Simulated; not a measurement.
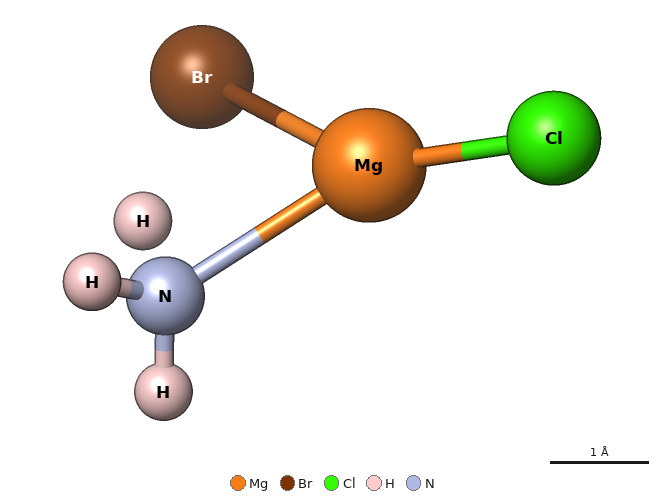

The picture shows the input geometry.

Input:

```yaml
crystal:
  periodic: [false, false, false]
  atoms:
    - {symbol: Mg, position_ang: [-1.139134, -0.520069, -0.784102]}
    - {symbol: Br, position_ang: [0.712519, -2.303374, 0.856022]}
    - {symbol: Cl, position_ang: [-2.864608, -0.452003, -2.138645]}
    - {symbol: H, position_ang: [0.983373, -0.328280, 0.784586]}
    - {symbol: N, position_ang: [0.588535, 0.858661, 0.330781]}
    - {symbol: H, position_ang: [0.354669, 1.456230, 1.125490]}
    - {symbol: H, position_ang: [1.364646, 1.288735, -0.174032]}
basis:
  gaussian: {orbitals: def2-SVP}
hamiltonian: {xc: pbe0, dispersion: d4}
saddle:
  f_tol: 0.04
  max_steps: 70
  order_check: false
  mode_guess:
    - [0.0907, 1.1417, -0.0875]
    - [0.7430, 0.4053, 0.5020]
    - [0.0000, 0.0000, 0.0000]
    - [0.1609, -1.8821, 0.3768]
    - [-0.9946, 0.3351, -0.7914]
    - [0.0000, 0.0000, 0.0000]
    - [0.0000, 0.0000, 0.0000]
```

What the program printed (its end):

```
the calculation of the forces begins
reference -89522.53746532 eV, -3289.8925712952 hartree; 37, 37 occupied and 60, 60 virtual orbitals, 964 factors
saddle step  69: F+E_penalty+E_count = -89522.59429576 eV  max|allowed force component| = 9.391e-2 eV/Å  curvature = +0.0246 eV/Å²  mode residual = 1.83e-1 eV/Å²  Δτ_max = 0.0492 Å  (1 rotations, 4 force calls, 72 SCF iters)  cluster: 3 rotations left out, max|force component along them| = 8.294e-8 eV/Å
these checks for a lower state are left out or cut short: starts, cluster_reference, orbital_swaps, neighbouring_geometries, increment
964 factors; integrals over basis functions are off by at most 5.5e-4 eV
mean field -89522.53656518 eV, -3289.8925382157 hartree, gradient 8.4e-6 eV, S^2 0.000000; 0 other end points of the search recorded, 0 dependent functions left out
the calculation of the forces begins
reference -89522.53660888 eV, -3289.8925398216 hartree; 37, 37 occupied and 60, 60 virtual orbitals, 964 factors
these checks for a lower state are left out or cut short: stability, starts, cluster_reference, orbital_swaps, neighbouring_geometries, increment
964 factors; integrals over basis functions are off by at most 5.5e-4 eV
mean field -89522.53637794 eV, -3289.8925313346 hartree, gradient 1.5e-6 eV, S^2 0.000000; 0 other end points of the search recorded, 0 dependent functions left out
the calculation of the forces begins
reference -89522.53642165 eV, -3289.8925329412 hartree; 37, 37 occupied and 60, 60 virtual orbitals, 964 factors
these checks for a lower state are left out or cut short: stability, starts, cluster_reference, orbital_swaps, neighbouring_geometries, increment
964 factors; integrals over basis functions are off by at most 5.5e-4 eV
mean field -89522.53552287 eV, -3289.8924999116 hartree, gradient 8.4e-7 eV, S^2 0.000000; 0 other end points of the search recorded, 0 dependent functions left out
the calculation of the forces begins
reference -89522.53556657 eV, -3289.8925015174 hartree; 37, 37 occupied and 60, 60 virtual orbitals, 964 factors
these checks for a lower state are left out or cut short: stability, starts, cluster_reference, orbital_swaps, neighbouring_geometries, increment
964 factors; integrals over basis functions are off by at most 5.4e-4 eV
mean field -89522.53755833 eV, -3289.8925747134 hartree, gradient 2.3e-6 eV, S^2 0.000000; 0 other end points of the search recorded, 0 dependent functions left out
the calculation of the forces begins
reference -89522.53760204 eV, -3289.8925763194 hartree; 37, 37 occupied and 60, 60 virtual orbitals, 964 factors
saddle step  70: F+E_penalty+E_count = -89522.59438479 eV  max|allowed force component| = 9.199e-2 eV/Å  curvature = +0.0241 eV/Å²  mode residual = 1.80e-1 eV/Å²  Δτ_max = 0.0492 Å  (1 rotations, 4 force calls, 72 SCF iters)  cluster: 3 rotations left out, max|force component along them| = 8.644e-8 eV/Å
Error: the saddle search did not converge after 70 steps: max|allowed force component| = 9.20e-2 eV/Å (threshold 4.0e-2). At the last step the curvature along the mode is +0.024 eV/Å² (extrapolated from the last rotation, not read by a force call), not resolved as negative, so the search is still climbing. That curvature's residual is 1.80e-1 eV/Å². Where the curvature misses the negative of `saddle.curvature_tol` by less than that, a larger `saddle.rotation.max_rotations` or a tighter `saddle.rotation.residual_tol` may find a negative one. To go on, start nearer the saddle, give a better `saddle.mode_guess`, or set a larger `saddle.max_steps` (a set value also replaces the default of 250 for a search that goes on from a second negative curvature), or search again from the last step's geometry and mode. From 60 of its steps before the last this search moved with no negative curvature along its mode to follow. A search started from a geometry of this one does not count those moves and, where it converges, warns only of its own. Where this run's directory can be resumed (`checkpoint.write`), a resume goes on for up to `saddle.max_steps` more
F+E_penalty+E_count at the last step = -89522.59438479 eV
to start another search from the last step: its geometry and its mode (saddle.mode_guess, Cartesian):
  atoms:
    - { symbol: Mg, position_ang: [-1.80359165, 1.21431713, -1.53786756] }
    - { symbol: Br, position_ang: [3.20585395, -3.20834581, 2.87690841] }
    - { symbol: Cl, position_ang: [-3.49287801, 0.45390800, -2.73473545] }
    - { symbol: H, position_ang: [2.12263660, -3.70305490, 2.09856544] }
    - { symbol: N, position_ang: [-0.33087248, 1.69019675, -0.47221011] }
    - { symbol: H, position_ang: [-0.34488696, 1.86804240, 0.52790854] }
    - { symbol: H, position_ang: [0.64373855, 1.68483643, -0.75846925] }
  mode_guess:
    - [-0.10694316, 0.22471569, -0.11093394]
    - [0.17730101, -0.11886414, 0.15161876]
    - [-0.06517302, 0.04288357, -0.05592463]
    - [0.31256672, -0.68619228, 0.32632809]
    - [-0.11117378, 0.26230137, -0.11831582]
    - [-0.10300958, 0.13981755, -0.09728009]
    - [-0.10356819, 0.13533825, -0.09549237]
```

The run did not converge.

Cost: the run behind this (7 atoms in its input) lasted 3.4 min of wall time on 4 threads (processor not recorded). The program was a development build.
